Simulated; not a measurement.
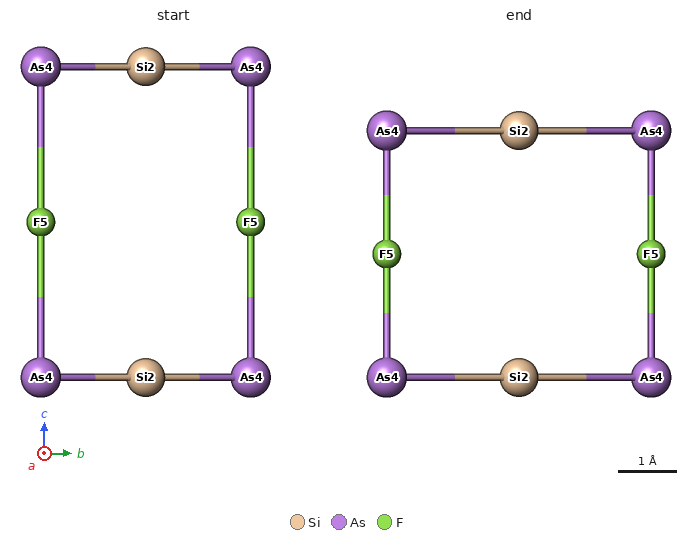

The structure of crystalline Si3AsF (a generated structure, set up in P6/mmm) (coarse preliminary run) before (left) and after (right) a relaxation, at one scale.

A ball-and-stick model of the cell of the calculation, seen along the a axis.

Level of theory: DFT PBE, scalar-relativistic, plane waves, PAW. Settings: plane-wave cutoff 420 eV; k-point mesh 6 × 6 × 4; occupations gaussian; smearing width 0.1 eV; no spin polarisation; cell and atoms relaxed; force threshold 0.04 eV/Å; at most 70 steps.

Describe what moved and what it gained.

Answer. No atom moves by more than 0.005 Å relative to the cell. The volume changes by +26.1 %, with a = b 4.192 → 5.281 Å (+26.0 %), c 5.379 → 4.273 Å (−20.6 %). Among the contacts that change: As–F 2.689 → 2.136 Å, As–Si 2.096 → 2.641 Å, Si–Si 2.096 → 2.641 Å. The space group stays P6/mmm (No. 191). Over 9 accepted moves (11 points after the start) the energy falls by 1818 meV per atom. All forces vanish by symmetry, so only the cell relaxes. The pressure goes from 63.84 to −0.18 GPa. At 2 points the geometry stayed and the basis and grid were re-selected for the new cell (energy shift of 92.8 meV per atom at most each time).

The PBE cell relaxation behind this (5 atoms in its input) took 40 s (wall time) on one thread of Intel Xeon at 2.7 GHz, with a peak memory of 0.41 GiB. Command: `dft run input.yaml --threads 1 --pin off --max-ram 2560MiB --backend cpu --events-out ev --progress --plain --runs-dir out`. The host was shared, and the program was a development build.
